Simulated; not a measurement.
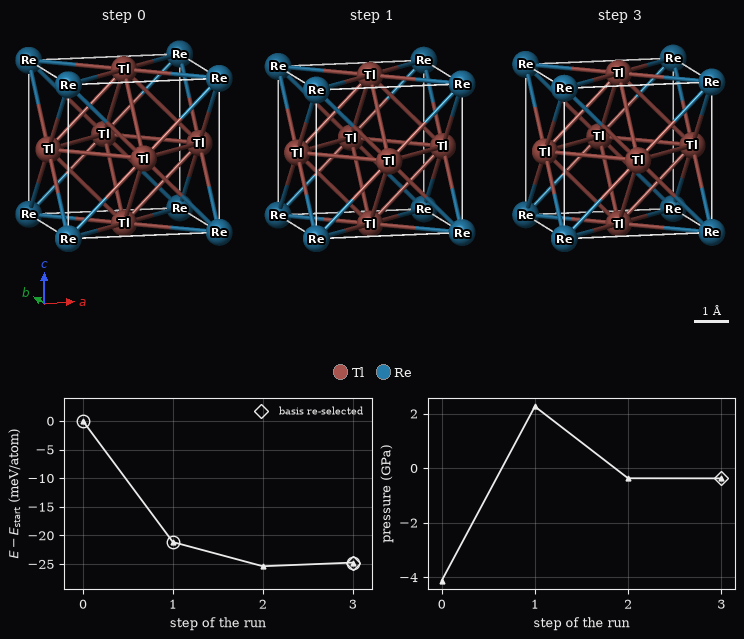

Frames of a relaxation of a crystal of Tl3Re (built on the Cu3Au (L1_2)_221 type) (coarse preliminary run), marked on the history of the run. A ball-and-stick model of the cell of the calculation, seen slightly off an axis.

Case: Cu3Au (L1_2) type (Pm-3m, No. 221).

Method: DFT PBE, scalar-relativistic, plane waves, PAW.

Input
```yaml
crystal:
  lattice:
    - [4.6310991145, 0.0, 0.0]
    - [0.0, 4.6310991145, 0.0]
    - [0.0, 0.0, 4.6310991145]
  atoms:
    - { symbol: Tl, position: [0.0, 0.5, 0.5] }
    - { symbol: Tl, position: [0.5, 0.0, 0.5] }
    - { symbol: Tl, position: [0.5, 0.5, 0.0] }
    - { symbol: Re, position: [0.0, 0.0, 0.0] }
basis:
  ecutwfc: 420
kpoints:
  mp_grid: { grid: [4, 4, 4] }
hamiltonian:
  xc: pbe
scf:
  occupations: { method: gaussian, width: 0.1 }
  lower_state_search: "off"
output:
  forces: true
  stress: true
  eigenvalues: true
relax:
  adjacent_minimum: "off"
  f_tol: 0.04
  max_steps: 70
  cell: { stress_tol: 0.4 }
```

Run as
```bash
dft run input.yaml --threads 1 --pin off --max-ram 2560MiB --backend cpu --events-out ev --progress --plain --runs-dir out
```

Describe the path.

After 2 accepted moves (3 points after the start) the energy has fallen by 24.7 meV per atom. All forces vanish by symmetry, so only the cell relaxes. The pressure goes from −4.13 to −0.37 GPa. At 1 point the geometry stayed and the basis and grid were re-selected for the new cell (energy shift of 0.6 meV per atom at most each time). No atom moves by more than 0.005 Å relative to the cell. The volume changes by −6.6 %, with a = b = c 4.631 → 4.526 Å (−2.3 %). Among the contacts that change: Tl1–Re4 3.275 → 3.200 Å, Tl1–Tl2 3.275 → 3.200 Å. The space group stays Pm-3m (No. 221). Cost: 6.9 s on 1 thread of Arm Neoverse V2, on a shared host, peak memory 0.34 GiB. From step 0 to 1: volume −9.9 %, energy −21.1 meV per atom. From step 1 to 3: volume +3.6 %, energy −3.6 meV per atom.
